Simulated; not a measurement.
# Tc of TiAlPd in the AlB2 type from its phonons

Wanted: λ, ω_log and Tc of TiAlPd in the AlB2 type. The cell shown first is a relaxed one, from steps not shown here.

Calculated with an electronic-structure code; DFT PBEsol, scalar-relativistic, plane waves, PAW; PAW set soft_1.

The structure was built from a prototype and need not be the compound's stable phase.

**1. The cell after earlier relaxation steps**

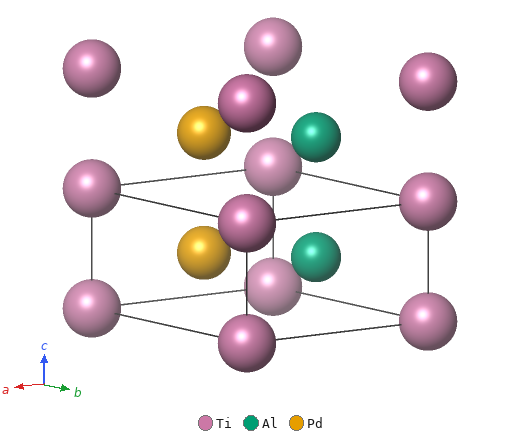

The starting structure, seen from a free direction (titanium pink, aluminium teal, palladium orange). 1×1×2 cells are drawn. Some periodic images of atoms are drawn too.

**2. Electron–phonon run: q 3×3×3, k 6×6×9, scattering 8×8×12**

The run that gives the couplings also evaluates McMillan's and Allen and Dynes's formulas and, where asked, the Eliashberg equations, over a range of μ*.

The input, input.yaml:

```yaml
crystal:
  lattice:
    - [4.3419509678, 0.0, 0.0]
    - [-2.1709754839, 3.7602398401, 0.0]
    - [0.0, 0.0, 2.7797403822]
  atoms:
    - { symbol: Ti, position: [0.0, 0.0, 0.0] }
    - { symbol: Al, position: [0.3333333333, 0.6666666667, 0.5] }
    - { symbol: Pd, position: [0.6666666667, 0.3333333333, 0.5] }
kpoints:
  mp_grid: { grid: [6, 6, 9] }
hamiltonian:
  xc: pbesol
  pseudopotentials: { kind: paw, paw: { folder: soft_1 }, xc_functional: pbe }
scf:
  occupations: { method: methfessel_paxton, width: 0.2 }
output:
  eigenvalues: true
phonons:
  method: dfpt
  qmesh: [3, 3, 3]
  temperatures: { t_max: 1000, t_step: 50 }
  qpath:
    path:
      - [[0.0, 0.0, 0.0], [0.5, 0.0, 0.0], [0.33333333, 0.33333333, 0.0], [0.0, 0.0, 0.0], [0.0, 0.0, 0.5], [0.5, 0.0, 0.5], [0.33333333, 0.33333333, 0.5], [0.0, 0.0, 0.5]]
      - [[0.5, 0.0, 0.5], [0.5, 0.0, 0.0]]
      - [[0.33333333, 0.33333333, 0.5], [0.33333333, 0.33333333, 0.0]]
    npoints: 10
  electrical_resistivity:
    mesh: [8, 8, 12]
    temperatures: [20.0, 50.0, 77.0, 100.0, 150.0, 200.0, 300.0, 400.0, 600.0, 800.0]
  superconductivity: { mesh: [8, 8, 12] }
```

On the command line:

```sh
> dft run input.yaml --threads 4 --pin off --max-ram 12288MiB --backend cpu --events-out ev --progress --plain --runs-dir out
```

Numbers of over 12 decimals in the logs are rounded to 6 here.

What it wrote:

```text
Engine: dft, aarch64-unknown-linux-gnu
Pseudopotentials: kind: paw
Pseudopotential: Ti, paw, valence charge 12, recommended cutoff 420 eV (normal), soft_1/Ti.paw
Pseudopotential: Al, paw, valence charge 3, recommended cutoff 420 eV (normal), soft_1/Al.paw
Pseudopotential: Pd, paw, valence charge 18, recommended cutoff 420 eV (normal), soft_1/Pd.paw
Functional definition: PBEsol
  exchange = pbesol_x
  correlation = pbesol_c
Crystal: 3 atoms, lattice volume = 45.384 Å³
Basis set: ecut = 420 eV, 915 PW (Γ), exchange–correlation on 60×60×40 points (8 copies of the dense FFT grid, shifted against one another)
Bands: 21, of which v1, the nominal top of the filled ones, is band 17 counted from 1 (16 counted from 0)
Symmetry: 12 space group operations
k-points: 35 of 324 (time reversal used)
Non-local potential: Ti, projectors of the file, l = 0: 3, l = 1: 2, l = 2: 3, l = 3: 1
Non-local potential: Al, projectors of the file, l = 0: 2, l = 1: 2, l = 2: 1
Non-local potential: Pd, projectors of the file, l = 0: 2, l = 1: 2, l = 2: 2, l = 3: 1
PAW form: soft (Blöchl's): semilocal exchange-correlation on the pseudo side does not see the compensation charge
PAW frozen core: Ti, regenerated for the run's functional, and the local potential with it (the file was generated under x = pbe(κ = 0.804, μ = 0.219515), c = pbe(β = 0.066725))
PAW frozen core: Al, regenerated for the run's functional, and the local potential with it (the file was generated under x = pbe(κ = 0.804, μ = 0.219515), c = pbe(β = 0.066725))
PAW frozen core: Pd, regenerated for the run's functional, and the local potential with it (the file was generated under x = pbe(κ = 0.804, μ = 0.219515), c = pbe(β = 0.066725))
PAW one-centre angular grid: Ti, 590 points (default); XC on 64 Gauss nodes
PAW one-centre angular grid: Al, 110 points (default); XC on 64 Gauss nodes
PAW one-centre angular grid: Pd, 590 points (default); XC on 64 Gauss nodes
Initial density: superposition of atomic densities (chi_scale 0.1, normalization cell, long waves kept (reshape's long-wave potential 0.00 eV rms))
Initial wavefunctions: pseudopotential atomic-orbital guess
Functional: x = pbesol(κ = 0.804, μ = 0.123457), c = pbesol(β = 0.046)
SCF iter   1: F=—  HF=-9927.807613 eV  |F-HF|=—  |Δ(HF+E_count)|=         —  Δρ=6.08e-1  dr2=3.28e2  ethr=3.10e-3  ⟨swp⟩=4.9  Hψ=2805  notcnv=0
preconditioner: auto → none  [metal: Δε(μ)=0.051 eV  Ē_g=4.683 eV  σ=0.200 eV  W_gap=0.21  n_scr=8 (ndim 8)  ℏωp=22.7 eV  f_vac=0.000  D(μ)=2.65/eV (n_scr^D=26)  sad-step TF]
SCF iter   2: F=—  HF=-9916.767252 eV  |F-HF|=—  |Δ(HF+E_count)|=    1.10e1  S|Δr|=    0.00e0  Δρ=4.53e-1  dr2=1.85e2  ethr=3.10e-3  ⟨swp⟩=2.7  Hψ=1792  notcnv=0  defer=1
SCF iter   3: F=—  HF=-9907.382610 eV  |F-HF|=—  |Δ(HF+E_count)|=    9.38e0  S|Δr|=    0.00e0  Δρ=5.95e-2  dr2=1.91e0  ethr=3.10e-3  ⟨swp⟩=3.2  Hψ=1873  notcnv=0  defer=3
SCF iter   4: F=—  HF=-9907.015556 eV  |F-HF|=—  |Δ(HF+E_count)|=   3.67e-1  S|Δr|=    0.00e0  Δρ=2.31e-2  dr2=4.40e-1  ethr=3.10e-3  ⟨swp⟩=3.0  Hψ=1703  notcnv=0
SCF iter   5: F=—  HF=-9906.977680 eV  |F-HF|=—  |Δ(HF+E_count)|=   3.79e-2  S|Δr|=    0.00e0  Δρ=1.11e-2  dr2=9.22e-2  ethr=1.33e-3  ⟨swp⟩=1.0  Hψ=767  notcnv=0
SCF iter   6: F=—  HF=-9906.968333 eV  |F-HF|=—  |Δ(HF+E_count)|=   9.35e-3  S|Δr|=    0.00e0  Δρ=5.17e-3  dr2=2.25e-2  ethr=2.79e-4  ⟨swp⟩=1.1  Hψ=842  notcnv=0
SCF iter   7: F=—  HF=-9906.965950 eV  |F-HF|=—  |Δ(HF+E_count)|=   2.38e-3  S|Δr|=    0.00e0  Δρ=1.59e-3  dr2=1.90e-3  ethr=6.82e-5  ⟨swp⟩=1.2  Hψ=778  notcnv=0
SCF iter   8: F=—  HF=-9906.965724 eV  |F-HF|=—  |Δ(HF+E_count)|=   2.27e-4  S|Δr|=    0.00e0  Δρ=3.37e-4  dr2=9.55e-5  ethr=5.76e-6  ⟨swp⟩=1.3  Hψ=819  notcnv=0
SCF iter   9: F=—  HF=-9906.965714 eV  |F-HF|=—  |Δ(HF+E_count)|=   9.34e-6  S|Δr|=    0.00e0  Δρ=1.08e-4  dr2=9.49e-6  ethr=2.89e-7  ⟨swp⟩=1.6  Hψ=779  notcnv=0
SCF iter  10: F=—  HF=-9906.965719 eV  |F-HF|=—  |Δ(HF+E_count)|=   4.63e-6  S|Δr|=    0.00e0  Δρ=1.53e-5  dr2=1.89e-7  ethr=2.88e-8  ⟨swp⟩=1.8  Hψ=795  notcnv=0
[...]
SCF 1 converged in 13 iterations: F = -9906.965716 eV  dr2 = 5.99e-12
  greatest PAW one-centre occupation: 0.999 electrons in one spin orbital (limit 2), on the Pd atom at site 2 (counted from 0), in its partial waves of l = 0
phonons: the bands overlap, so this run is a metal and interpolates without the dipole-dipole term. If the crystal is really an insulator or semiconductor, its LO-TO splitting is missing
NSCF: frozen V_eff on 35 k-points
NSCF: frozen V_eff on 65 k-points
DFPT response loops at q = (0, 0, 0) (fractional): preconditioner auto → Kerker (q_TF=auto, 2.587 Å⁻¹) (partly filled bands, converged f_vac=0.000); β = 1.00, the filter's whole step (`scf.mixing.beta` (0.50) is not read by the response loops under this deck's `scf.mixing.preconditioner`; to damp them name `kerker` or `kerker_dos`, under which they read `scf.mixing.beta`, and type it under 1.00, their step now; both keys bind the ground state too); Broyden in place of MSR1
NSCF: frozen V_eff on 234 k-points
DFPT response loops at q = (0, 0, 0.333333) (fractional): mixed as the last ones told, above
NSCF: frozen V_eff on 210 k-points
DFPT response loops at q = (0, 0.333333, 0) (fractional): mixed as the last ones told, above
NSCF: frozen V_eff on 378 k-points
DFPT response loops at q = (0, 0.333333, 0.333333) (fractional): mixed as the last ones told, above
NSCF: frozen V_eff on 210 k-points
DFPT response loops at q = (0.333333, 0.333333, 0) (fractional): mixed as the last ones told, above
NSCF: frozen V_eff on 378 k-points
DFPT response loops at q = (0.333333, 0.333333, 0.333333) (fractional): mixed as the last ones told, above
[...]
SCF iter   4: F=—  HF=-9907.015556 eV  |F-HF|=—  |Δ(HF+E_count)|=   3.67e-1  S|Δr|=    0.00e0  Δρ=2.31e-2  dr2=4.40e-1  ethr=3.10e-3  ⟨swp⟩=3.0  Hψ=1703  notcnv=0
SCF iter   5: F=—  HF=-9906.977680 eV  |F-HF|=—  |Δ(HF+E_count)|=   3.79e-2  S|Δr|=    0.00e0  Δρ=1.11e-2  dr2=9.22e-2  ethr=1.33e-3  ⟨swp⟩=1.0  Hψ=767  notcnv=0
SCF iter   6: F=—  HF=-9906.968333 eV  |F-HF|=—  |Δ(HF+E_count)|=   9.35e-3  S|Δr|=    0.00e0  Δρ=5.17e-3  dr2=2.25e-2  ethr=2.79e-4  ⟨swp⟩=1.1  Hψ=842  notcnv=0
SCF iter   7: F=—  HF=-9906.965950 eV  |F-HF|=—  |Δ(HF+E_count)|=   2.38e-3  S|Δr|=    0.00e0  Δρ=1.59e-3  dr2=1.90e-3  ethr=6.82e-5  ⟨swp⟩=1.2  Hψ=778  notcnv=0
SCF iter   8: F=—  HF=-9906.965724 eV  |F-HF|=—  |Δ(HF+E_count)|=   2.27e-4  S|Δr|=    0.00e0  Δρ=3.37e-4  dr2=9.55e-5  ethr=5.76e-6  ⟨swp⟩=1.3  Hψ=819  notcnv=0
[...]
zero-point energy: 0.111298 eV/cell   skipped modes (ω ≤ 0): 3   left out of the sums: 4.29e-5 of the cell's modes: C_V's classical limit lies that fraction below 3 k_B per atom; for a crystal, a wire or a layer, F and S can be off by more, and a phonons.interpolated_qmesh denser along its periods is the remedy for the sampling
--- Electrical resistivity: potentials and phonons of a 3×3×3 supercell ---
  scattering by harmonic phonons alone, with no dipole-dipole term; scattering by other electrons, impurities, surfaces and spin disorder is left out, and so is spin–orbit coupling
  the resistivity is that of a variational response, whose dependence on the energy is improved iteratively
  at the Fermi level of each mesh (of a tensor a third of its trace):
           mesh   spin    states/(eV spin)  plasma energy (eV)         λ      λ_tr    ħω_log (meV)
         8×8×12                     1.0542              4.2687    0.5240    0.5879          15.975
          4×4×6                     1.1487              4.5770    0.5571    0.6360          17.060
  resistivity on the deck's mesh, µΩ·cm:
     T (K)       trace/3  mesh converged            xx            yy            zz    lowest order   relaxation time
     20.00     1.1972e-1              no     1.7238e-1     1.7238e-1     1.4396e-2       3.4048e-1         1.2778e-1
     50.00      2.2506e0              no      3.0267e0      3.0267e0     6.9825e-1        3.0441e0          2.2565e0
     77.00      6.0441e0              no      7.8479e0      7.8479e0      2.4366e0        7.0522e0          5.9421e0
    100.00      9.8653e0              no      1.2610e1      1.2610e1      4.3757e0        1.0898e1          9.6219e0
    150.00      1.8445e1              no      2.3246e1      2.3246e1      8.8435e0        1.9492e1          1.7897e1
    200.00      2.6814e1              no      3.3628e1      3.3628e1      1.3186e1        2.7980e1          2.5994e1
    300.00      4.2981e1              no      5.3705e1      5.3705e1      2.1531e1        4.4590e1          4.1660e1
    400.00      5.8869e1              no      7.3429e1      7.3429e1      2.9749e1        6.1049e1          5.7072e1
    600.00      9.0956e1              no      1.1319e2      1.1319e2      4.6486e1        9.4542e1          8.8265e1
    800.00      1.2392e2              no      1.5382e2      1.5382e2      6.4113e1        1.2936e2          1.2038e2
  mean free path at 20 K (of a tensor a third of its trace): 5253 nm by what each carries, 2115 by the Fermi surface alone
  Hall coefficient in a weak field at 20 K (a third of the trace): (none: it, or that of a finer mesh, parts from a neighbouring mesh's by over half of the finer one's); by each state's relaxation time: 6.613e-10 m³/C; by a constant relaxation time: (none: it, or that of a finer mesh, parts from a neighbouring mesh's by over half of the finer one's)
  mean free path at 50 K (of a tensor a third of its trace): 92.4 nm by what each carries, 65.7 by the Fermi surface alone
  Hall coefficient in a weak field at 50 K (a third of the trace): 1.947e-10 m³/C (as a tensor it moves by 47.6 % between the two finest meshes); by each state's relaxation time: 2.152e-10 m³/C; by a constant relaxation time: (none: it, or that of a finer mesh, parts from a neighbouring mesh's by over half of the finer one's)
  mean free path at 77 K (of a tensor a third of its trace): 26.5 nm by what each carries, 22.3 by the Fermi surface alone
  mean free path at 100 K (of a tensor a third of its trace): 14.8 nm by what each carries, 13.3 by the Fermi surface alone
  mean free path at 150 K (of a tensor a third of its trace): 7.43 nm by what each carries, 6.97 by the Fermi surface alone
  mean free path at 200 K (of a tensor a third of its trace): 5.03 nm by what each carries, 4.77 by the Fermi surface alone
  mean free path at 300 K (of a tensor a third of its trace): 3.13 nm by what each carries, 2.96 by the Fermi surface alone
  mean free path at 400 K (of a tensor a third of its trace): 2.29 nm by what each carries, 2.16 by the Fermi surface alone
  mean free path at 600 K (of a tensor a third of its trace): 1.49 nm by what each carries, 1.39 by the Fermi surface alone
  mean free path at 800 K (of a tensor a third of its trace): 1.11 nm by what each carries, 1.02 by the Fermi surface alone
  the resistivity times a path that all electrons share, by the Fermi surface of the deck's mesh alone (a third of the trace): 1.267e-15 Ω·m²
  not converged in the mesh (λ; λ_tr; the resistivity at 20 K by 66.74 %; the resistivity at 50 K by 29.87 %; the resistivity at 77 K by 28.19 %; the resistivity at 100 K by 28.76 %; the resistivity at 150 K by 29.24 %; the resistivity at 200 K by 29.25 %; the resistivity at 300 K by 28.81 %; the resistivity at 400 K by 28.04 %; the resistivity at 600 K by 25.98 %; the resistivity at 800 K by 24.04 %): between neighb [...]
  vibrations of 27 cells: unjudged by the run; compare a larger repeat
  the changes of the potential over all sites missed a rigid shift's by 0.00 % (the site terms' by 0.04 %)
  at the force constants' own smearing the fine mesh and the k-points of their solves give squared frequencies that differ by 27.2 % of the larger at the most, at (0.3333, 0.3333, 0)
--- Superconductivity: potentials and phonons of a 3×3×3 supercell ---
           mesh         λ    ħω_log (meV)  μ* declared at (meV)
         8×8×12    0.5240          15.975               20.540
          4×4×6    0.5571          17.060               21.756
  λ by the species' shares of the modes' patterns: Ti 0.1753, Al 0.0881, Pd 0.2607
  with the Fermi level up to 44.1 meV (the hardest mode) off, states and modes as they are: density of states 0.9992 to 1.0593 /eV of one spin and cell, λ 0.5020 to 0.5243
  transition temperature on the deck's mesh (K), isotropic and anisotropic, restricted to the Fermi surface (FSR) and over the full bandwidth (FBW), and the last with the density of states resolved in a narrower window:
        μ*   McMillan   Allen–Dynes      iso. FSR      iso. FBW    aniso. FSR    aniso. FBW  narrow window
      0.08      3.486         3.583         3.210         3.205         3.642         3.639          3.640
      0.10      2.697         2.765         2.397         2.394         2.823         2.823          2.823
      0.12      2.010         2.057         1.725         1.724         2.137         2.137          2.137
      0.13      1.707         1.745         1.441         1.439         1.841         1.842          1.842
      0.14      1.431         1.461         1.189         1.187         1.576         1.576          1.576
      0.16      0.962         0.980         0.777         0.775         1.131         1.130          1.130
      0.20      0.340         0.346         0.270         0.267         0.533         0.531          0.532
  isotope coefficients −∂ln Tc/∂ln M under μ* = 0.13, the force constants as they are, of the isotropic transitions restricted to the Fermi surface and over the full bandwidth: Ti 0.088 and 0.088, Al 0.012 and 0.012, Pd 0.243 and 0.243
  gaps at the Fermi level over the full bandwidth under μ* = 0.1, 0.706 K: 0.240 to 0.549 meV
  gaps at the Fermi level over the full bandwidth under μ* = 0.13, 0.460 K: 0.134 to 0.363 meV
  gaps at the Fermi level over the full bandwidth under μ* = 0.16, 0.283 K: 0.067 to 0.226 meV
  not converged in the mesh (λ, the transition temperature): between neighbouring meshes, the two finest first, λ moves by 6.30 % and the anisotropic transition temperature over the full bandwidth at μ* = 0.13 by 33.50 %; converged means that the two finest part by at most 2.00 % and 5.00 %
  vibrations of 27 cells: unjudged by the run; compare a larger repeat
  the changes of the potential over all sites missed a rigid shift's by 0.00 % (the site terms' by 0.04 %)
  at the force constants' own smearing the fine mesh and the k-points of their solves give squared frequencies that differ by 27.2 % of the larger at the most, at (0.3333, 0.3333, 0)
[key lines of the parts left out:]
SCF converged after 13 iterations
Free energy (F): -9906.965716 eV
Fermi energy:    14.483323 eV
```

Wall time 13 min (4 threads of Arm Neoverse V1, shared host); peak memory 5.6 GiB; 50 min of CPU time.

Numbers from this step:

* volume per atom: 15.13 Å³/atom
* metallic on mesh: yes
* gap on the k-mesh: 0 eV
* zero point energy: 0.1113 eV/cell
* share of imaginary modes in the plain interpolation between solved wavevectors: 0
* highest frequency, solved or plainly interpolated: 356.3 cm⁻¹
* Debye temperature (second moment): 404 K
* resistivity at 300 K: 42.98 μΩ cm, mean of the axes
* coupling constant λ: 0.524
* density of states at the Fermi level: 1.054 states/eV a spin and cell
* log mean phonon energy ħω_log: 15.97 meV
* transport coupling constant λ_tr: 0.5862, 0.5862, 0.5912 (xx, yy, zz)
* Drude plasma energy: 3.523, 3.523, 5.463 eV (xx, yy, zz)
* resistivity times mean free path: 15.76, 15.76, 6.501 × 10⁻¹⁶ Ω m² (xx, yy, zz)
* second-moment phonon energy ħω₂: 20.54 meV

Transition temperatures:

```tsv
μ*	McMillan Tc (K)	Allen–Dynes Tc (K)	isotropic Fermi-surface Tc (K)	isotropic full bandwidth Tc (K)	anisotropic Fermi-surface Tc (K)	anisotropic full bandwidth Tc (K)	anisotropic narrow window Tc (K)
0.08	3.49	3.58	3.21	3.21	3.64	3.64	3.64
0.1	2.7	2.77	2.4	2.39	2.82	2.82	2.82
0.12	2.01	2.06	1.73	1.72	2.14	2.14	2.14
0.13	1.71	1.74	1.44	1.44	1.84	1.84	1.84
0.14	1.43	1.46	1.19	1.19	1.58	1.58	1.58
0.16	0.962	0.98	0.777	0.775	1.13	1.13	1.13
0.2	0.34	0.346	0.27	0.267	0.533	0.531	0.532
```

(Part 1 of 2 ends here.)

[Logs are printed without paths, hosts, clocks, repeated set-up lines and the standing remarks that a program may print on its own settings, such as how far it seeks lower states.]

[Hosts, paths, dates, database ids (printed as entryN), source tags and the programs' standing remarks are cut or masked in the printed files.]
